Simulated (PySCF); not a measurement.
# C₄H₄BFO: core binding energies at several levels of theory, part 2 of 4

PySCF 2.14.0. Atoms count from 0. The steps go on from the part before.

## 5. Core holes by ΔSCF: PBE0, X2C

What the job is given:

```
{"job": {"kind": "xps", "xc": "PBE0"}, "charge": 0, "multiplicity": 1}
F      2.937019     1.394848    -0.409825
B      2.200038     0.312611    -0.212736
C      0.688692     0.429371    -0.014660
C     -0.272234    -0.534136     0.214293
C     -1.516268     0.134698     0.335604
C     -1.227508     1.464527     0.171017
O      0.074032     1.651024    -0.035996
H      2.750319    -0.764371    -0.192446
H     -0.085330    -1.604264     0.284643
H     -2.496490    -0.298997     0.518631
H     -1.849032     2.357728     0.178634
```

With the program's defaults for keys left out, this is: delta-SCF UKS PBE0, pcX-2 on the ionised atom, pcseg-1 elsewhere, spin-free X2C.

Output:

```text
ground state, core basis on atom 0 (F), 149 functions
  cycle   1  E = -354.52885028  |g| = 5.60e-01
  cycle   2  E = -354.46637883  |g| = 8.70e-01
  cycle   3  E = -354.58458506  |g| = 7.02e-02
  cycle   4  E = -354.58514002  |g| = 4.75e-02
  cycle   5  E = -354.58567732  |g| = 1.28e-02
  cycle   6  E = -354.58571253  |g| = 4.47e-03
  cycle   7  E = -354.58571615  |g| = 8.49e-04
  cycle   8  E = -354.58571676  |g| = 2.41e-04
  E(ground) = -354.58581931 Eh
hole in F 1s of atom 0
  cycle   1  E = -328.25774333  |g| = 2.60e+00
  cycle   2  E = -328.29491737  |g| = 2.00e+00
  cycle   3  E = -329.07934065  |g| = 4.01e-01
  cycle   4  E = -329.07177306  |g| = 3.93e-01
  cycle   5  E = -329.16313885  |g| = 3.59e-02
  cycle   6  E = -329.16357380  |g| = 2.41e-02
  cycle   7  E = -329.16385854  |g| = 3.55e-03
  cycle   8  E = -329.16386723  |g| = 9.00e-04
  cycle   9  E = -329.16386738  |g| = 6.83e-04
  cycle  10  E = -329.16386782  |g| = 1.44e-04
  E(ion) = -329.16387867 Eh   <S^2> = 0.7550   hole on atom = 1.000   binding energy = 691.766 eV
ground state, core basis on atom 1 (B), 149 functions
  cycle   1  E = -354.53233828  |g| = 8.71e-02
  cycle   2  E = -354.53126993  |g| = 1.11e-01
  cycle   3  E = -354.53319523  |g| = 1.10e-02
  cycle   4  E = -354.53320862  |g| = 5.46e-03
  cycle   5  E = -354.53321530  |g| = 6.17e-04
  cycle   6  E = -354.53321700  |g| = 1.51e-04
  E(ground) = -354.53298240 Eh
hole in B 1s of atom 1
  cycle   1  E = -346.88861838  |g| = 1.17e+00
  cycle   2  E = -345.69045325  |g| = 1.69e+00
  cycle   3  E = -347.07907884  |g| = 5.85e-01
  cycle   4  E = -347.26974547  |g| = 2.59e-01
  cycle   5  E = -347.30116128  |g| = 1.05e-01
  cycle   6  E = -347.30573178  |g| = 2.61e-02
  cycle   7  E = -347.30632056  |g| = 1.10e-02
  cycle   8  E = -347.30658165  |g| = 9.43e-03
  cycle   9  E = -347.30682234  |g| = 5.95e-03
  cycle  10  E = -347.30712760  |g| = 4.84e-03
  cycle  11  E = -347.30721646  |g| = 3.01e-03
  cycle  12  E = -347.30722166  |g| = 6.62e-04
  cycle  13  E = -347.30722236  |g| = 4.13e-04
  E(ion) = -347.30702548 Eh   <S^2> = 0.9292   hole on atom = 1.000   binding energy = 196.628 eV
ground state, core basis on atom 2 (C), 149 functions
  cycle   1  E = -354.53983891  |g| = 6.34e-02
  cycle   2  E = -354.53965973  |g| = 4.05e-02
  cycle   3  E = -354.53982767  |g| = 2.93e-02
  cycle   4  E = -354.54001348  |g| = 4.59e-03
  cycle   5  E = -354.54001877  |g| = 8.54e-04
  cycle   6  E = -354.54001915  |g| = 2.53e-04
  E(ground) = -354.54000267 Eh
hole in C 1s of atom 2
  cycle   1  E = -343.27474934  |g| = 1.53e+00
  cycle   2  E = -342.42022702  |g| = 1.98e+00
  cycle   3  E = -343.76219062  |g| = 4.18e-01
  cycle   4  E = -343.81260263  |g| = 2.57e-01
  cycle   5  E = -343.84439710  |g| = 6.02e-02
  cycle   6  E = -343.84584291  |g| = 2.22e-02
  cycle   7  E = -343.84606469  |g| = 8.17e-03
  cycle   8  E = -343.84609371  |g| = 2.78e-03
  cycle   9  E = -343.84610173  |g| = 1.00e-03
  cycle  10  E = -343.84610541  |g| = 4.47e-04
  E(ion) = -343.84617990 Eh   <S^2> = 0.7692   hole on atom = 1.000   binding energy = 290.994 eV
ground state, core basis on atom 3 (C), 149 functions
  cycle   1  E = -354.53775210  |g| = 6.18e-02
  cycle   2  E = -354.53755140  |g| = 3.62e-02
  cycle   3  E = -354.53757336  |g| = 3.47e-02
  cycle   4  E = -354.53786744  |g| = 5.43e-03
  cycle   5  E = -354.53787336  |g| = 5.56e-04
  cycle   6  E = -354.53787279  |g| = 1.91e-04
  E(ground) = -354.53785089 Eh
hole in C 1s of atom 3
  cycle   1  E = -343.29136634  |g| = 1.52e+00
  cycle   2  E = -342.67159753  |g| = 1.80e+00
  cycle   3  E = -343.77262833  |g| = 4.50e-01
  cycle   4  E = -343.81946296  |g| = 3.18e-01
  cycle   5  E = -343.86085625  |g| = 5.54e-02
  cycle   6  E = -343.86202539  |g| = 1.54e-02
  cycle   7  E = -343.86214558  |g| = 5.29e-03
  cycle   8  E = -343.86216830  |g| = 3.00e-03
  cycle   9  E = -343.86218066  |g| = 1.55e-03
  cycle  10  E = -343.86218670  |g| = 1.27e-03
  cycle  11  E = -343.86218988  |g| = 3.70e-04
  E(ion) = -343.86222057 Eh   <S^2> = 0.7728   hole on atom = 1.000   binding energy = 290.499 eV
ground state, core basis on atom 4 (C), 149 functions
  cycle   1  E = -354.53818452  |g| = 6.02e-02
  cycle   2  E = -354.53812892  |g| = 2.38e-02
  cycle   3  E = -354.53814199  |g| = 2.24e-02
  cycle   4  E = -354.53826622  |g| = 2.58e-03
  cycle   5  E = -354.53826898  |g| = 2.11e-04
  E(ground) = -354.53812811 Eh
hole in C 1s of atom 4
  cycle   1  E = -343.29884557  |g| = 1.52e+00
  cycle   2  E = -342.70875091  |g| = 1.78e+00
  cycle   3  E = -343.76651811  |g| = 4.70e-01
  cycle   4  E = -343.81841404  |g| = 3.31e-01
  cycle   5  E = -343.86466375  |g| = 5.24e-02
  cycle   6  E = -343.86569910  |g| = 1.54e-02
  cycle   7  E = -343.86581800  |g| = 5.01e-03
  cycle   8  E = -343.86583707  |g| = 2.63e-03
  cycle   9  E = -343.86584677  |g| = 1.11e-03
  cycle  10  E = -343.86585063  |g| = 5.06e-04
  cycle  11  E = -343.86585100  |g| = 3.33e-04
  E(ion) = -343.86563824 Eh   <S^2> = 0.7694   hole on atom = 1.000   binding energy = 290.413 eV
ground state, core basis on atom 5 (C), 149 functions
  cycle   1  E = -354.54007102  |g| = 6.22e-02
  cycle   2  E = -354.53988648  |g| = 3.65e-02
  cycle   3  E = -354.53999302  |g| = 2.96e-02
  cycle   4  E = -354.54021017  |g| = 4.88e-03
  cycle   5  E = -354.54021523  |g| = 5.03e-04
  cycle   6  E = -354.54021626  |g| = 2.47e-04
  E(ground) = -354.54014207 Eh
hole in C 1s of atom 5
  cycle   1  E = -343.24506636  |g| = 1.52e+00
  cycle   2  E = -342.30678086  |g| = 2.02e+00
  cycle   3  E = -343.73221225  |g| = 4.22e-01
  cycle   4  E = -343.78052540  |g| = 2.84e-01
  cycle   5  E = -343.82029602  |g| = 6.58e-02
  cycle   6  E = -343.82188586  |g| = 1.70e-02
  cycle   7  E = -343.82201469  |g| = 5.77e-03
  cycle   8  E = -343.82204281  |g| = 3.42e-03
  cycle   9  E = -343.82205617  |g| = 1.94e-03
  cycle  10  E = -343.82206517  |g| = 1.60e-03
  cycle  11  E = -343.82206774  |g| = 6.04e-04
  cycle  12  E = -343.82206919  |g| = 2.16e-04
  E(ion) = -343.82190684 Eh   <S^2> = 0.7782   hole on atom = 1.000   binding energy = 291.658 eV
ground state, core basis on atom 6 (O), 149 functions
  cycle   1  E = -354.56424830  |g| = 9.38e-02
  cycle   2  E = -354.56374211  |g| = 6.22e-02
  cycle   3  E = -354.56387814  |g| = 5.55e-02
  cycle   4  E = -354.56446743  |g| = 5.55e-03
  cycle   5  E = -354.56447670  |g| = 6.38e-04
  cycle   6  E = -354.56447568  |g| = 2.64e-04
  E(ground) = -354.56454963 Eh
hole in O 1s of atom 6
  cycle   1  E = -333.90581429  |g| = 2.24e+00
  cycle   2  E = -333.32176633  |g| = 2.27e+00
  cycle   3  E = -334.59637043  |g| = 5.48e-01
  cycle   4  E = -334.64247797  |g| = 4.12e-01
  cycle   5  E = -334.73389257  |g| = 4.64e-02
  cycle   6  E = -334.73467365  |g| = 9.20e-03
  cycle   7  E = -334.73470273  |g| = 5.28e-03
  cycle   8  E = -334.73471667  |g| = 1.51e-03
  cycle   9  E = -334.73471734  |g| = 5.90e-04
  cycle  10  E = -334.73471776  |g| = 2.68e-04
  E(ion) = -334.73483298 Eh   <S^2> = 0.7589   hole on atom = 1.000   binding energy = 539.594 eV
```

It took 55 s on 1 thread of Arm Neoverse V1, shared host; peak memory 0.63 GiB.

The holes in one table. −ε is the ground-state orbital energy:

```tsv
hole	stands for	environment	ΔSCF (eV)	−ε (eV)	⟨S²⟩
F1s on F0	F0	fluorine bonded to B	691.77	674.6	0.755
B1s on B1	B1	boron bonded to C, F, H	196.63 (doubtful)	185.9	0.929
C1s on C2	C2	substituted aromatic carbon next to the ring oxygen	290.99	279.6	0.769
C1s on C3	C3	aromatic CH	290.50	279.0	0.773
C1s on C4	C4	aromatic CH	290.41	278.9	0.769
C1s on C5	C5	aromatic CH next to the ring oxygen	291.66	280.4	0.778
O1s on O6	O6	aromatic ring oxygen	539.59	525.3	0.759
```

Doubtful: the ion did not converge, its hole moved, or its ⟨S²⟩ is well above 0.75.

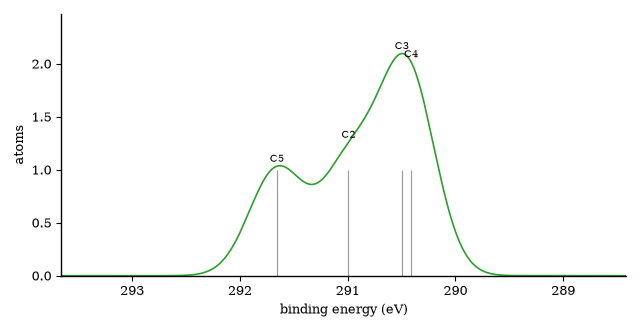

The C1s photoelectron lines, weighted by the number of atoms. Lines are broadened to a width of 0.60 eV (Gaussian).

## 6. X-ray photoelectron lines: PBE, X2C

Settings changed since step 5:

```diff
@@ -1,2 +1,2 @@
-{"job": {"kind": "xps", "xc": "PBE0"}, "charge": 0, "multiplicity": 1}
+{"job": {"kind": "xps", "xc": "PBE"}, "charge": 0, "multiplicity": 1}
 F      2.937019     1.394848    -0.409825
```

Level: delta-SCF UKS PBE, pcX-2 on the ionised atom, pcseg-1 elsewhere, spin-free X2C.

Output:

```text
ground state, core basis on atom 0 (F), 149 functions
  cycle   1  E = -354.50335760  |g| = 6.23e-01
  cycle   2  E = -354.30741990  |g| = 1.26e+00
  cycle   3  E = -354.57018280  |g| = 1.75e-01
  cycle   4  E = -354.57584014  |g| = 8.09e-02
  cycle   5  E = -354.57729374  |g| = 3.52e-02
  cycle   6  E = -354.57758265  |g| = 1.08e-02
  cycle   7  E = -354.57760354  |g| = 3.41e-03
  cycle   8  E = -354.57760672  |g| = 8.74e-04
  cycle   9  E = -354.57760847  |g| = 2.16e-04
  E(ground) = -354.57773622 Eh
hole in F 1s of atom 0
  cycle   1  E = -328.25426219  |g| = 2.61e+00
  cycle   2  E = -327.58744921  |g| = 2.45e+00
  cycle   3  E = -328.80575699  |g| = 7.70e-01
  cycle   4  E = -328.76182132  |g| = 7.93e-01
  cycle   5  E = -329.15193049  |g| = 1.46e-01
  cycle   6  E = -329.15412843  |g| = 1.47e-01
  cycle   7  E = -329.16515362  |g| = 4.50e-02
  cycle   8  E = -329.16599034  |g| = 1.49e-02
  cycle   9  E = -329.16613542  |g| = 3.03e-03
  cycle  10  E = -329.16614176  |g| = 5.55e-04
  cycle  11  E = -329.16614153  |g| = 3.34e-04
  E(ion) = -329.16614473 Eh   <S^2> = 0.7540   hole on atom = 1.000   binding energy = 691.485 eV
ground state, core basis on atom 1 (B), 149 functions
  cycle   1  E = -354.52515853  |g| = 9.32e-02
  cycle   2  E = -354.52231218  |g| = 1.50e-01
  cycle   3  E = -354.52595185  |g| = 2.29e-02
  cycle   4  E = -354.52598918  |g| = 1.54e-02
  cycle   5  E = -354.52605031  |g| = 2.53e-03
  cycle   6  E = -354.52605168  |g| = 5.98e-04
  cycle   7  E = -354.52605228  |g| = 2.73e-04
  E(ground) = -354.52575058 Eh
hole in B 1s of atom 1
  cycle   1  E = -346.89822769  |g| = 1.18e+00
  cycle   2  E = -344.95246999  |g| = 2.07e+00
  cycle   3  E = -346.97887800  |g| = 7.17e-01
  cycle   4  E = -347.16544676  |g| = 5.10e-01
  cycle   5  E = -347.30456535  |g| = 2.04e-01
  cycle   6  E = -347.31875605  |g| = 7.64e-02
  cycle   7  E = -347.31982335  |g| = 5.26e-02
  cycle   8  E = -347.32136781  |g| = 1.07e-02
  cycle   9  E = -347.32143050  |g| = 5.27e-03
  cycle  10  E = -347.32145455  |g| = 2.36e-03
  cycle  11  E = -347.32146484  |g| = 2.40e-03
  cycle  12  E = -347.32146896  |g| = 5.82e-04
  cycle  13  E = -347.32146816  |g| = 2.20e-04
  E(ion) = -347.32121289 Eh   <S^2> = 0.8321   hole on atom = 1.000   binding energy = 196.045 eV
ground state, core basis on atom 2 (C), 149 functions
  cycle   1  E = -354.53187773  |g| = 7.91e-02
  cycle   2  E = -354.53088393  |g| = 7.38e-02
  cycle   3  E = -354.53133091  |g| = 5.81e-02
  cycle   4  E = -354.53209112  |g| = 1.59e-02
  cycle   5  E = -354.53215483  |g| = 3.18e-03
  cycle   6  E = -354.53215737  |g| = 9.02e-04
  cycle   7  E = -354.53215645  |g| = 3.70e-04
  E(ground) = -354.53212928 Eh
hole in C 1s of atom 2
  cycle   1  E = -343.28239163  |g| = 1.54e+00
  cycle   2  E = -341.37920532  |g| = 2.56e+00
  cycle   3  E = -343.66439198  |g| = 6.16e-01
  cycle   4  E = -343.68832730  |g| = 5.57e-01
  cycle   5  E = -343.84608655  |g| = 1.27e-01
  cycle   6  E = -343.85123296  |g| = 7.63e-02
  cycle   7  E = -343.85378288  |g| = 2.79e-02
  cycle   8  E = -343.85405094  |g| = 8.70e-03
  cycle   9  E = -343.85408288  |g| = 1.87e-03
  cycle  10  E = -343.85408382  |g| = 6.61e-04
  cycle  11  E = -343.85408456  |g| = 2.00e-04
  E(ion) = -343.85417674 Eh   <S^2> = 0.7643   hole on atom = 1.000   binding energy = 290.562 eV
ground state, core basis on atom 3 (C), 149 functions
  cycle   1  E = -354.53008270  |g| = 7.66e-02
  cycle   2  E = -354.52925696  |g| = 6.19e-02
  cycle   3  E = -354.52889801  |g| = 7.16e-02
  cycle   4  E = -354.53020451  |g| = 1.49e-02
  cycle   5  E = -354.53024894  |g| = 1.65e-03
  cycle   6  E = -354.53024962  |g| = 6.70e-04
  cycle   7  E = -354.53025040  |g| = 2.18e-04
  E(ground) = -354.53021610 Eh
hole in C 1s of atom 3
  cycle   1  E = -343.30000398  |g| = 1.53e+00
  cycle   2  E = -341.95853874  |g| = 2.26e+00
  cycle   3  E = -343.65756548  |g| = 6.86e-01
  cycle   4  E = -343.71618764  |g| = 5.95e-01
  cycle   5  E = -343.86528354  |g| = 1.21e-01
  cycle   6  E = -343.87000241  |g| = 5.74e-02
  cycle   7  E = -343.87126596  |g| = 2.11e-02
  cycle   8  E = -343.87146160  |g| = 9.00e-03
  cycle   9  E = -343.87150261  |g| = 3.61e-03
  cycle  10  E = -343.87150827  |g| = 5.43e-04
  cycle  11  E = -343.87150997  |g| = 2.81e-04
  E(ion) = -343.87154582 Eh   <S^2> = 0.7651   hole on atom = 1.000   binding energy = 290.037 eV
ground state, core basis on atom 4 (C), 149 functions
  cycle   1  E = -354.53050783  |g| = 7.46e-02
  cycle   2  E = -354.53023590  |g| = 3.86e-02
  cycle   3  E = -354.53004588  |g| = 4.65e-02
  cycle   4  E = -354.53059672  |g| = 7.20e-03
  cycle   5  E = -354.53061038  |g| = 9.27e-04
  cycle   6  E = -354.53061117  |g| = 3.93e-04
  E(ground) = -354.53039388 Eh
hole in C 1s of atom 4
  cycle   1  E = -343.30457204  |g| = 1.53e+00
  cycle   2  E = -340.26654428  |g| = 2.54e+00
  cycle   3  E = -343.10678559  |g| = 1.10e+00
  cycle   4  E = -343.81227100  |g| = 3.66e-01
  cycle   5  E = -343.84198562  |g| = 2.70e-01
  cycle   6  E = -343.86651527  |g| = 1.25e-01
  cycle   7  E = -343.87286957  |g| = 2.44e-02
  cycle   8  E = -343.87314714  |g| = 5.43e-03
  cycle   9  E = -343.87315409  |g| = 4.01e-03
  cycle  10  E = -343.87316179  |g| = 9.18e-04
  cycle  11  E = -343.87316185  |g| = 3.95e-04
  E(ion) = -343.87284572 Eh   <S^2> = 0.7637   hole on atom = 1.000   binding energy = 290.007 eV
ground state, core basis on atom 5 (C), 149 functions
  cycle   1  E = -354.53226989  |g| = 7.70e-02
  cycle   2  E = -354.53140450  |g| = 6.40e-02
  cycle   3  E = -354.53142920  |g| = 6.19e-02
  cycle   4  E = -354.53243266  |g| = 1.29e-02
  cycle   5  E = -354.53247196  |g| = 1.06e-03
  cycle   6  E = -354.53247192  |g| = 4.72e-04
  E(ground) = -354.53233959 Eh
hole in C 1s of atom 5
  cycle   1  E = -343.25482576  |g| = 1.53e+00
  cycle   2  E = -339.52124459  |g| = 3.07e+00
  cycle   3  E = -343.36109188  |g| = 1.00e+00
  cycle   4  E = -343.65051587  |g| = 6.84e-01
  cycle   5  E = -343.78734953  |g| = 2.96e-01
  cycle   6  E = -343.82005518  |g| = 1.47e-01
  cycle   7  E = -343.83114473  |g| = 2.94e-02
  cycle   8  E = -343.83141854  |g| = 1.75e-02
  cycle   9  E = -343.83153825  |g| = 2.58e-03
  cycle  10  E = -343.83154091  |g| = 7.84e-04
  cycle  11  E = -343.83154246  |g| = 4.79e-04
  E(ion) = -343.83129204 Eh   <S^2> = 0.7675   hole on atom = 1.000   binding energy = 291.190 eV
ground state, core basis on atom 6 (O), 149 functions
  cycle   1  E = -354.55565850  |g| = 1.18e-01
  cycle   2  E = -354.55353650  |g| = 1.13e-01
  cycle   3  E = -354.55367846  |g| = 1.06e-01
  cycle   4  E = -354.55591748  |g| = 1.76e-02
  cycle   5  E = -354.55600117  |g| = 1.11e-03
  cycle   6  E = -354.55600261  |g| = 5.69e-04
  cycle   7  E = -354.55600234  |g| = 2.88e-04
  E(ground) = -354.55608238 Eh
hole in O 1s of atom 6
  cycle   1  E = -333.90806385  |g| = 2.26e+00
  cycle   2  E = -332.26314868  |g| = 2.86e+00
  cycle   3  E = -334.27824499  |g| = 9.32e-01
  cycle   4  E = -334.35659487  |g| = 8.09e-01
  cycle   5  E = -334.72993293  |g| = 1.24e-01
  cycle   6  E = -334.73425340  |g| = 7.28e-02
  cycle   7  E = -334.73610144  |g| = 3.99e-02
  cycle   8  E = -334.73695006  |g| = 1.03e-02
  cycle   9  E = -334.73700203  |g| = 2.27e-03
  cycle  10  E = -334.73700509  |g| = 8.28e-04
  cycle  11  E = -334.73700551  |g| = 2.45e-04
  E(ion) = -334.73714031 Eh   <S^2> = 0.7571   hole on atom = 1.000   binding energy = 539.301 eV
```

It took 28 s on 1 thread of Arm Neoverse V1, shared host; peak memory 0.56 GiB.

Binding energies by hole, beside the orbital energy of the ground state; the difference holds orbital relaxation and, for a density functional, its self-interaction error:

```tsv
hole	stands for	environment	ΔSCF (eV)	−ε (eV)	⟨S²⟩
F1s on F0	F0	fluorine bonded to B	691.48	660.7	0.754
B1s on B1	B1	boron bonded to C, F, H	196.05	178.2	0.832
C1s on C2	C2	substituted aromatic carbon next to the ring oxygen	290.56	270.2	0.764
C1s on C3	C3	aromatic CH	290.04	269.7	0.765
C1s on C4	C4	aromatic CH	290.01	269.6	0.764
C1s on C5	C5	aromatic CH next to the ring oxygen	291.19	271.0	0.767
O1s on O6	O6	aromatic ring oxygen	539.30	512.8	0.757
```

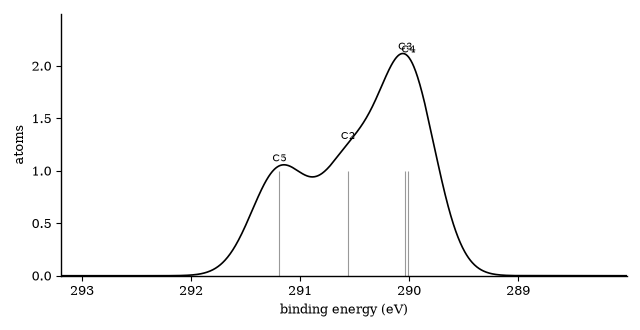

The C1s photoelectron lines, weighted by the number of atoms. Lines are broadened to a width of 0.60 eV (Gaussian).

(Continued in part 3 of 4.)
